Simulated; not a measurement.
# Electron–phonon scattering in Cr2W in the C11b ordering, part 2 of 4

Wanted: the electron–phonon coupling λ, α²F(ω) and the phonon-limited resistivity of Cr2W in the C11b ordering, on meshes from cheap to dear.

DFT PBEsol, scalar-relativistic, plane waves, PAW.

So far. Step 2 (Rough relaxation): The largest force is now 0.0029 eV/Å and the largest stress component 0.013 GPa. Step 3 (Relaxing cell and atoms): The largest force is now 0.0031 eV/Å and the largest stress component 0.011 GPa. The relaxed cell has a = 2.948, c = 8.806 Å (conventional setting).

The structure was built from a prototype and need not be the compound's stable phase.

**4. Relaxing tightly for phonons**

Phonons are second derivatives about the minimum, so the remaining forces must be small: the thresholds are tightened.

Input file input.yaml:

```yaml
crystal:
  lattice:
    - [2.9480221376, 0.0, 0.0]
    - [0.0, 2.9480221376, 0.0]
    - [1.4740110688, 1.4740110688, 4.4029755923]
  atoms:
    - { symbol: W, position: [0.0, 0.0, 0.0] }
    - { symbol: Cr, position: [0.671661332, 0.671661332, 0.6566773361] }
    - { symbol: Cr, position: [0.328338668, 0.328338668, 0.3433226639] }
kpoints:
  mp_grid: { grid: [10, 10, 10] }
hamiltonian:
  xc: pbesol
scf:
  occupations: { method: methfessel_paxton, width: 0.2 }
output:
  forces: true
  stress: true
  eigenvalues: true
relax:
  adjacent_minimum: "off"
  f_tol: 0.001
  max_steps: 60
  cell: { stress_tol: 0.01 }
```

The run is started by

```console
dft run input.yaml --threads 4 --pin off --max-ram 8192MiB --backend cpu --events-out ev --progress --plain --runs-dir out
```

Numbers of over 12 decimals in the logs are rounded to 6 here.

Log:

```text
[the first part of the log is left out]
  E_paw        = -10770.124934  (= ΣΔE_a)
  E_vpaw       = -604.446117  (= ΣTr[D̂ρ^β])
  E_aug_tail   = 0.000721  (compensation charges beyond the density's cutoff)
  E_ewald      = -5230.814718
  E_core_change = 0.541791  (= ΣΔE_core)
  E_smearing   = 0.002074  (= −TS)
  E_closure    = 0.000000  (closes the sum)
  Σ components = -16954.750445   (vs F -16954.750445, Δ=0.00e0)
--- Forces (eV/Å), atoms counted from 1 ---
  atom   1  W     -0.00000000     0.00000000     0.00000000
[...]
-0.000000      -0.001759      -0.000000
        0.000000      -0.000000       0.000175
  P = ⅓ Tr σ = -0.0011 GPa (-0.011 kbar)
--- Band table (eV; the first three rows and the last of 102) ---
[...]
--- Relaxed structure (3 steps of the walk, 2 accepted, 1 SCFs on fresh bases) ---
[...]
cell:  # Å, volume = 38.2654 Å³
    - [2.948288, 0, 0]
    - [0, 2.948288, 0]
    - [1.474144, 1.474144, 4.402163]
  atoms:
    - { symbol: W, position: [0, 0, 0] }
    - { symbol: Cr, position: [0.671665, 0.671665, 0.656669] }
    - { symbol: Cr, position: [0.328335, 0.328335, 0.343331] }
```

It took 4.6 s on 4 threads of Intel Xeon Platinum 8375C at 2.90GHz (Ice Lake), shared host; peak memory 0.5 GiB.

Little changed from the start: no atom moved by 0.005 Å and no cell edge by 0.1 %.

Numbers from this step:

```yaml
pressure: -0.001114 GPa
```

The largest force is now 1.3e-4 eV/Å and the largest stress component 0.0018 GPa, small enough for phonons.

**5. Lattice stability: q 2×2×2, k 6×6×6**

Before any scattering is computed, the phonons show whether the structure is a minimum.

Input file input.yaml:

```yaml
crystal:
  lattice:
    - [2.948288012, 0.0, 0.0]
    - [0.0, 2.948288012, 0.0]
    - [1.474144006, 1.474144006, 4.4021627539]
  atoms:
    - { symbol: W, position: [0.0, 0.0, 0.0] }
    - { symbol: Cr, position: [0.6716653568, 0.6716653568, 0.6566692865] }
    - { symbol: Cr, position: [0.3283346432, 0.3283346432, 0.3433307135] }
kpoints:
  mp_grid: { grid: [6, 6, 6] }
hamiltonian:
  xc: pbesol
scf:
  occupations: { method: methfessel_paxton, width: 0.2 }
output:
  eigenvalues: true
phonons:
  method: dfpt
  qmesh: [2, 2, 2]
  temperatures: { t_max: 1000, t_step: 50 }
  qpath:
    path:
      - [[0.0, 0.0, 0.0], [0.5, 0.5, 0.5], [0.5, 0.5, 0.75], [0.5, 0.0, 0.5], [0.0, 0.0, 0.0], [0.0, 0.0, 0.5], [0.44393167, 0.0, 0.72196583]]
      - [[0.55606833, 0.0, 0.27803417], [0.0, 0.0, 0.0]]
      - [[0.5, 0.5, 0.5], [0.55606833, 0.44393167, 0.5]]
      - [[0.44393167, 0.44393167, 0.94393167], [0.0, 0.0, 0.5]]
    npoints: 10
```

Log:

```text
Warning: phonons: the dynamical matrix that this run interpolates holds no multipole term above the dipole-dipole one, and a site of this crystal is no centre of inversion, so its interpolated transverse optical and acoustic branches and sound speeds can stay off near Gamma, and the density of states and the thermodynamics with them. What a run solves at a wave vector of phonons.qpoints, Gamma apart, where the deck admits one, is free of this, and under fd what a larger phonons.supercell samples
[...]
Crystal: 3 atoms, lattice volume = 38.265 Å³
Basis set: ecut = 420 eV, 747 PW (Γ), exchange–correlation on 72×72×72 points (8 copies of the dense FFT grid, shifted against one another)
Bands: 26, of which v1, the nominal top of the filled ones, is band 21 counted from 1 (20 counted from 0)
Symmetry: 16 space group operations
k-points: 30 of 216
[...]
SCF iter   1: F=—  HF=-16954.768627 eV  |F-HF|=—  |Δ(HF+E_count)|=         —  Δρ=1.47e-2  dr2=7.40e-2  ethr=1.77e-3  ⟨swp⟩=4.7  Hψ=2634  notcnv=0
[...]
SCF iter   9: F=-16954.760241 eV  HF=-16954.760241 eV  |F-HF|=7.28e-12  |Δ(HF+E_count)|=  7.28e-12  S|Δr|=    0.00e0  Δρ=8.66e-8  dr2=3.34e-12  ethr=1.00e-12  ⟨swp⟩=5.7  Hψ=3196  notcnv=0
SCF 1 converged in 9 iterations: F = -16954.760241 eV  dr2 = 3.34e-12
[...]
SCF iter   1: F=—  HF=-16954.760239 eV  |F-HF|=—  |Δ(HF+E_count)|=         —  Δρ=3.97e-7  dr2=3.47e-11  ethr=2.06e-8  ⟨swp⟩=3.6  Hψ=4833  notcnv=0
eigensolver tolerance schedule: the retry pair's looser diagonalisation over-reported the residual by 249335.77 of it (diagonalisation noise at an unbounded share of the residual, at the tolerance the schedule requests for it); recorded, not acted on — ethr = c·dr2/N_el stays at c = 1.0e-1
[...]
SCF iter   2: F=—  HF=-16954.760241 eV  |F-HF|=—  |Δ(HF+E_count)|=   2.08e-6  S|Δr|=    0.00e0  Δρ=2.25e-7  dr2=1.67e-11  ethr=1.00e-12  ⟨swp⟩=3.4  Hψ=1786  notcnv=0
SCF iter   3: F=-16954.760241 eV  HF=-16954.760241 eV  |F-HF|=7.28e-12  |Δ(HF+E_count)|=  7.28e-12  S|Δr|=    0.00e0  Δρ=1.34e-7  dr2=6.13e-12  ethr=1.00e-12  ⟨swp⟩=2.3  Hψ=1591  notcnv=0
SCF 2 converged in 3 iterations: F = -16954.760241 eV  dr2 = 6.13e-12
phonons: the bands overlap, so this run is a metal and interpolates without the dipole-dipole term. If the crystal is really an insulator or semiconductor, its LO-TO splitting is missing
NSCF: frozen V_eff on 30 k-points
[...]
DFPT response loops at q = (0, 0, 0) (fractional): preconditioner auto → Kerker (q_TF=auto, 2.771 Å⁻¹) (partly filled bands, converged f_vac=0.000); β = 1.00, the filter's whole step (`scf.mixing.beta` (0.50) is not read by the response loops under this deck's `scf.mixing.preconditioner`; to damp them name `kerker` or `kerker_dos`, under which they read `scf.mixing.beta`, and type it under 1.00, their step now; both keys bind the ground state too); Broyden in place of MSR1
[...]
SCF converged after 9 iterations
Stability not checked: this state was not tested for a lower state beside it, because cold or Methfessel-Paxton smearing, or corrected tetrahedra, fill the levels in a way that the test cannot read (fill_not_monotonic; see scf.lower_state_search)
Free energy (F): -16954.760241 eV
[...]
Internal energy: -16954.759808 eV  (E = F + TS)
E sigma→0 (E₀):  -16954.760132 eV
Entropy (-TS):   -0.000433 eV (-0.144 meV/atom)
Fermi energy:    21.025590 eV
[...]
--- Band table (eV; the first three rows and the last of 30) ---
  k-point 0: bands = [... 17 lower, 19.9384, 20.0160, 20.0160, 21.2878, 21.2878, 22.2072, 22.2072, 22.2491, ... 1 higher]
  k-point 1: bands = [... 17 lower, 19.9929, 19.9929, 20.0324, 20.7888, 20.7888, 22.0756, 22.0895, 22.2810, ... 1 higher]
  k-point 2: bands = [... 17 lower, 19.9536, 19.9536, 20.2845, 20.2921, 20.2921, 21.4195, 21.5920, 22.3302, ... 1 higher]
  k-point 29: bands = [... 17 lower, 18.7277, 18.8962, 20.2990, 21.3358, 21.9965, 22.1479, 22.1586, 22.1852, ... 1 higher]
--- Phonons (Γ-DFPT): 4 representative perturbations + reference (Σ response iterations 12) ---
  ASR residual: 6.061e-5 → 0.000e0 eV/Å²; symmetrization residual: 1.214e-5 eV/Å²
  ASR residual per site (eV/Å²): 2.53e-5 6.06e-5 6.06e-5
  Γ frequencies (cm⁻¹): 0.00 0.00 0.00 180.42 180.42 191.77 191.77 272.40 349.56
--- Phonons (arbitrary-q DFPT): 4 irreducible q on the 2×2×2 mesh ---
  q = [0.0000, 0.0000, 0.0000] (star 1, of the zone-centre solve; hermiticity 1.34e-6, symmetrization 2.15e-13): -0.00 -0.00 0.00 180.42 180.42 191.77 191.77 272.40 349.56
  q = [0.0000, 0.0000, -0.5000] (star 1, 4 solved perturbations in 152 linear systems a pass and spin channel, the states on 46 of 216 k-point pairs; hermiticity 8.94e-7, symmetrization 2.55e-13): 88.64 88.64 143.97 148.30 148.30 208.23 208.23 254.91 275.34
  q = [0.0000, -0.5000, 0.0000] (star 4, 6 solved perturbations on 68 of 216 k-point pairs; hermiticity 1.07e-4, symmetrization 1.01e-4): 113.33 128.71 183.82 197.02 201.72 252.10 297.91 308.16 325.05
[...]
sum rule: each row above includes the acoustic sum rule's correction from the zone centre's row sums; it moved no ω² by more than (0.56 cm⁻¹)²
  mesh force constants: q→R imaginary residual 2.03e-17; ASR residual 6.061e-5 → 0.000e0 eV/Å²; symmetrization residual 7.105e-15 eV/Å²
  interpolated dispersion: 94 rows × 9 modes
  density of states and harmonic sums: on the 22×22×14 q-mesh, interpolated from the force constants of a 2×2×2 supercell (no non-analytic term)
  largest difference from the sums on the solved wave vectors: F 5.60e-2 eV, S 8.83e-5 and C_V 3.23e-5 eV/K
  zero-point energy: 0.122364 eV/cell   skipped modes (ω ≤ 0): 3   left out of the sums: 4.92e-5 of the cell's modes: C_V's classical limit lies that fraction below 3 k_B per atom; for a crystal, a wire or a layer, F and S can be off by more, and a phonons.interpolated_qmesh denser along its periods is the remedy for the sampling
```

Run time: 23 s. Hardware: 4 threads; peak memory 0.7 GiB.

Reading the cycles: dr2 is the Hartree energy of the density residual (eV), the measure of convergence; HF is the Harris–Foulkes estimate of the energy, which meets the free energy F at convergence.

Numbers from this step:

```
zero point energy                                                              : 0.1224 eV/cell
share of imaginary modes in the plain interpolation between solved wavevectors : 0
highest frequency, solved or plainly interpolated                              : 349.6 cm⁻¹
Debye temperature (second moment)                                              : 427 K
```

Solved on the 2×2×2 mesh alone; all other wavevectors are interpolated. Phonon branches along the path, in cm⁻¹:

| point | branch 1 | branch 2 | branch 3 | branch 4 | branch 5 | branch 6 | branch 7 | branch 8 | branch 9 |
| --- | --- | --- | --- | --- | --- | --- | --- | --- | --- |
| Γ | 0 | 0 | 0 | 180 | 180 | 192 | 192 | 272 | 350 |
| X | 144 | 183 | 189 | 265 | 277 | 286 | 297 | 297 | 304 |
| P | 148 | 186 | 186 | 258 | 282 | 282 | 300 | 300 | 301 |
| N | 113 | 129 | 184 | 197 | 202 | 252 | 298 | 308 | 325 |
| Γ | 0 | 0 | 0 | 180 | 180 | 192 | 192 | 272 | 350 |
| M | 89 | 89 | 144 | 148 | 148 | 208 | 208 | 255 | 275 |
| S | 110 | 128 | 177 | 197 | 205 | 256 | 294 | 311 | 314 |
| jump to S0 | 110 | 128 | 177 | 197 | 205 | 256 | 294 | 311 | 314 |
| Γ | 0 | 0 | 0 | 180 | 180 | 192 | 192 | 272 | 350 |
| jump to X | 144 | 183 | 189 | 265 | 277 | 286 | 297 | 297 | 304 |
| R | 144 | 181 | 188 | 263 | 278 | 283 | 292 | 300 | 302 |
| jump to G | 144 | 181 | 188 | 263 | 278 | 283 | 292 | 300 | 302 |
| M | 89 | 89 | 144 | 148 | 148 | 208 | 208 | 255 | 275 |

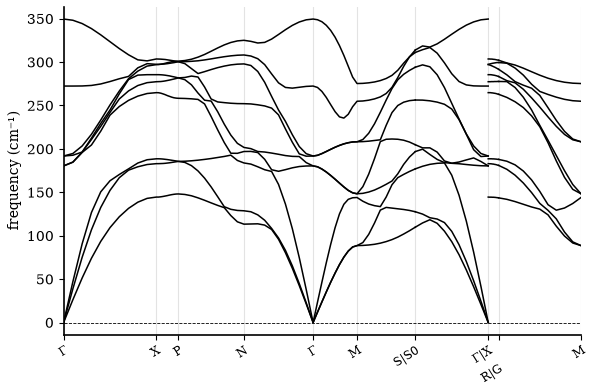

Phonon branches along the path.

Lowest modes at the softest wavevector of the mesh. Modes at q = (0.000, 0.000, 0.500), with each element's share of the kinetic energy:

| mode | frequency (cm⁻¹) | W % | Cr % |
| --- | --- | --- | --- |
| 1 | 88.6 | 88 | 12 |
| 2 | 88.6 | 88 | 12 |
| 3 | 144.0 | 95 | 5 |
| 4 | 148.3 | 0 | 100 |
| 5 | 148.3 | 0 | 100 |
| 6 | 208.2 | 12 | 88 |

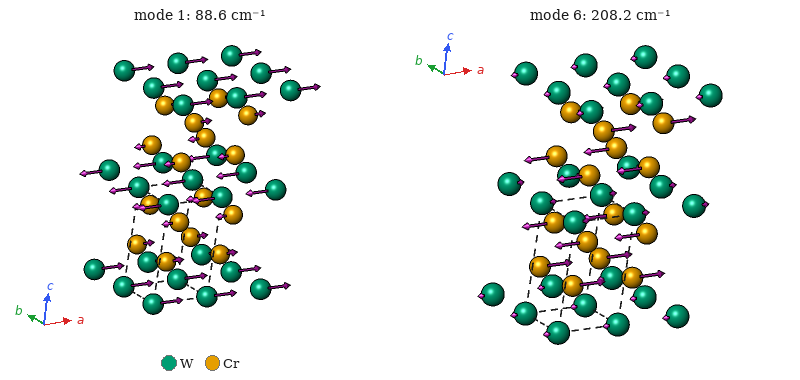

Displacement patterns of modes 1 and 6 at q = (0.000, 0.000, 0.500); arrows are exaggerated. 2×2×2 cells are drawn. The axes are those of the cell as run, not the conventional ones. Some periodic images of atoms are drawn too.

Among the solved wavevectors the lowest mode, translations apart, is 88.6 cm⁻¹, so these are real on this k mesh.

**6. Resistivity: q 2×2×2, k 6×6×6, scattering 12×12×12**

A first run on coarse meshes.

Edit input.yaml of step 5 so:

```diff
@@ -28 +28,5 @@
     npoints: 10
+  electrical_resistivity:
+    mesh: [12, 12, 12]
+    temperatures: [20.0, 50.0, 77.0, 100.0, 150.0, 200.0, 300.0, 400.0, 600.0, 800.0]
+  electron_occupations: "off"
```

Log:

```text
[...]
Crystal: 3 atoms, lattice volume = 38.265 Å³
Basis set: ecut = 420 eV, 747 PW (Γ), exchange–correlation on 72×72×72 points (8 copies of the dense FFT grid, shifted against one another)
Bands: 26, of which v1, the nominal top of the filled ones, is band 21 counted from 1 (20 counted from 0)
Symmetry: 16 space group operations
k-points: 30 of 216
[...]
SCF iter   1: F=—  HF=-16954.768627 eV  |F-HF|=—  |Δ(HF+E_count)|=         —  Δρ=1.47e-2  dr2=7.40e-2  ethr=1.77e-3  ⟨swp⟩=4.7  Hψ=2634  notcnv=0
[...]
SCF iter   9: F=-16954.760241 eV  HF=-16954.760241 eV  |F-HF|=7.28e-12  |Δ(HF+E_count)|=  7.28e-12  S|Δr|=    0.00e0  Δρ=8.66e-8  dr2=3.34e-12  ethr=1.00e-12  ⟨swp⟩=5.7  Hψ=3196  notcnv=0
SCF 1 converged in 9 iterations: F = -16954.760241 eV  dr2 = 3.34e-12
[...]
SCF iter   3: F=-16954.760241 eV  HF=-16954.760241 eV  |F-HF|=7.28e-12  |Δ(HF+E_count)|=  7.28e-12  S|Δr|=    0.00e0  Δρ=1.34e-7  dr2=6.13e-12  ethr=1.00e-12  ⟨swp⟩=2.3  Hψ=1591  notcnv=0
SCF 2 converged in 3 iterations: F = -16954.760241 eV  dr2 = 6.13e-12
[...]
SCF iter   1: F=—  HF=-16954.768627 eV  |F-HF|=—  |Δ(HF+E_count)|=         —  Δρ=1.47e-2  dr2=7.40e-2  ethr=1.77e-3  ⟨swp⟩=4.7  Hψ=2634  notcnv=0
[...]
SCF iter   9: F=-16954.760241 eV  HF=-16954.760241 eV  |F-HF|=7.28e-12  |Δ(HF+E_count)|=  7.28e-12  S|Δr|=    0.00e0  Δρ=8.66e-8  dr2=3.33e-12  ethr=1.00e-12  ⟨swp⟩=3.0  Hψ=1673  notcnv=0
SCF 3 converged in 9 iterations: F = -16954.760241 eV  dr2 = 3.33e-12
[...]
SCF converged after 9 iterations
[...]
Free energy (F): -16954.760241 eV
[...]
Internal energy: -16954.759808 eV  (E = F + TS)
E sigma→0 (E₀):  -16954.760132 eV
Entropy (-TS):   -0.000433 eV (-0.144 meV/atom)
Fermi energy:    21.025590 eV
[...]
--- Band table (eV; the first three rows and the last of 30) ---
  k-point 0: bands = [... 17 lower, 19.9384, 20.0160, 20.0160, 21.2878, 21.2878, 22.2072, 22.2072, 22.2491, ... 1 higher]
  k-point 1: bands = [... 17 lower, 19.9929, 19.9929, 20.0324, 20.7888, 20.7888, 22.0756, 22.0895, 22.2810, ... 1 higher]
  k-point 2: bands = [... 17 lower, 19.9536, 19.9536, 20.2845, 20.2921, 20.2921, 21.4195, 21.5920, 22.3302, ... 1 higher]
  k-point 29: bands = [... 17 lower, 18.7277, 18.8962, 20.2990, 21.3358, 21.9965, 22.1479, 22.1586, 22.1852, ... 1 higher]
[...]
ASR residual: 3.225e-5 → 0.000e0 eV/Å²; symmetrization residual: 2.386e-7 eV/Å²
  ASR residual per site (eV/Å²): 2.79e-5 3.23e-5 3.23e-5
  Γ frequencies (cm⁻¹): 0.00 0.00 0.00 180.42 180.42 191.77 191.77 272.40 349.56
--- Phonons (arbitrary-q DFPT): 4 irreducible q on the 2×2×2 mesh ---
[...]
interpolated dispersion: 94 rows × 9 modes
[...]
--- Electrical resistivity: potentials and phonons of a 2×2×2 supercell ---
  scattering by harmonic phonons alone, with no dipole-dipole term; scattering by other electrons, impurities, surfaces and spin disorder is left out, and so is spin–orbit coupling
  the resistivity is that of a variational response, whose dependence on the energy is improved iteratively
  at the Fermi level of each mesh (of a tensor a third of its trace):
           mesh   spin    states/(eV spin)  plasma energy (eV)         λ      λ_tr    ħω_log (meV)
       12×12×12                     0.9279              6.4927    0.3796    0.3667          24.674
          6×6×6                     0.8805              6.4853    0.3695    0.3541          25.015
          3×3×3                     0.7912              5.5628    0.3207    0.3004          24.904
  resistivity on the deck's mesh, µΩ·cm:
     T (K)       trace/3  mesh converged            xx            yy            zz    lowest order   relaxation time
     20.00     1.8690e-3              no     1.9048e-3     1.9048e-3     1.7974e-3       3.9398e-3         2.4920e-3
     50.00     1.5837e-1              no     1.6091e-1     1.6091e-1     1.5327e-1       2.4088e-1         1.7010e-1
     77.00     6.9914e-1              no     7.1559e-1     7.1559e-1     6.6626e-1       9.2422e-1         7.3995e-1
    100.00      1.4305e0              no      1.4721e0      1.4721e0      1.3474e0        1.7428e0          1.5076e0
    150.00      3.3874e0              no      3.5021e0      3.5021e0      3.1580e0        3.7659e0          3.5538e0
    200.00      5.4106e0              no      5.5998e0      5.5998e0      5.0324e0        5.8165e0          5.6638e0
    300.00      9.2531e0              no      9.5785e0      9.5785e0      8.6022e0        9.7649e0          9.6650e0
    400.00      1.2898e1              no      1.3346e1      1.3346e1      1.2002e1        1.3576e1          1.3459e1
    600.00      1.9973e1              no      2.0632e1      2.0632e1      1.8656e1        2.1149e1          2.0824e1
    800.00      2.6962e1              no      2.7788e1      2.7788e1      2.5311e1        2.8924e1          2.8091e1
  mean free path at 20 K (of a tensor a third of its trace): 68245 nm by what each carries, 38438 by the Fermi surface alone
  Hall coefficient in a weak field at 20 K (a third of the trace): 1.373e-10 m³/C (how far it moves between the two finest meshes is not known); by each state's relaxation time: 1.441e-10 m³/C; by a constant relaxation time: 5.909e-11 m³/C
[...]
the resistivity times a path that all electrons share, by the Fermi surface of the deck's mesh alone (a third of the trace): 7.193e-16 Ω·m²
  not converged in the mesh (λ; λ_tr; the resistivity at 20 K by 32.10 %; the resistivity at 50 K by 2.11 %; the resistivity at 77 K by 5.58 %; the resistivity at 100 K by 6.56 %; the resistivity at 150 K by 5.44 %; the resistivity at 200 K by 4.25 %; the resistivity at 300 K by 3.71 %; the resistivity at 400 K by 3.61 %; the resistivity at 600 K by 3.22 %; the resistivity at 800 K by 2.72 %): between neighbouring me [...]
  vibrations of 8 cells: unjudged by the run; compare a larger repeat
  the changes of the potential over all sites missed a rigid shift's by 0.00 % (the site terms' by 0.01 %)
  between the force constants' wavevectors the phonons are obtained by Fourier interpolation alone: phonons.electron_occupations is off
```

It took 2.3 min on 4 threads; peak memory 1.5 GiB.

Numbers from this step:

```
resistivity at 300 K                 : 9.253 μΩ cm, mean of the axes
coupling constant λ                  : 0.3796
density of states at the Fermi level : 0.9279 states/eV a spin and cell
log mean phonon energy ħω_log        : 24.67 meV
transport coupling constant λ_tr     : 0.367, 0.367, 0.366 (xx, yy, zz)
Drude plasma energy                  : 6.368, 6.368, 6.736 eV (xx, yy, zz)
resistivity times mean free path     : 7.569, 7.569, 6.442 × 10⁻¹⁶ Ω m² (xx, yy, zz)
second-moment phonon energy ħω₂      : 27.21 meV, from the broadened α²F curve
```

Resistivity, by row:

| T (K) | ρ_xx (μΩ cm) | ρ_yy | ρ_zz | ρ by Ziman's lowest order, mean | ρ by relaxation times, mean | within 2 % of the coarser mesh |
| --- | --- | --- | --- | --- | --- | --- |
| 20 | 0.001905 | 0.001905 | 0.001797 | 0.00394 | 0.002492 | no |
| 50 | 0.1609 | 0.1609 | 0.1533 | 0.2409 | 0.1701 | no |
| 77 | 0.7156 | 0.7156 | 0.6663 | 0.9242 | 0.74 | no |
| 100 | 1.472 | 1.472 | 1.347 | 1.743 | 1.508 | no |
| 150 | 3.502 | 3.502 | 3.158 | 3.766 | 3.554 | no |
| 200 | 5.6 | 5.6 | 5.032 | 5.817 | 5.664 | no |
| 300 | 9.579 | 9.579 | 8.602 | 9.765 | 9.665 | no |
| 400 | 13.35 | 13.35 | 12 | 13.58 | 13.46 | no |
| 600 | 20.63 | 20.63 | 18.66 | 21.15 | 20.82 | no |
| 800 | 27.79 | 27.79 | 25.31 | 28.92 | 28.09 | no |

By its own test the run is not converged in the mesh. λ = 0.380 and 9.25 μΩ cm at 300 K.

(Continued in part 3 of 4.)

[Logs are printed without paths, hosts, clocks, repeated set-up lines and the standing remarks that a program may print on its own settings, such as how far it seeks lower states.]

[Hosts, paths, dates, database ids (printed as entryN), source tags and the programs' standing remarks are cut or masked in the printed files.]
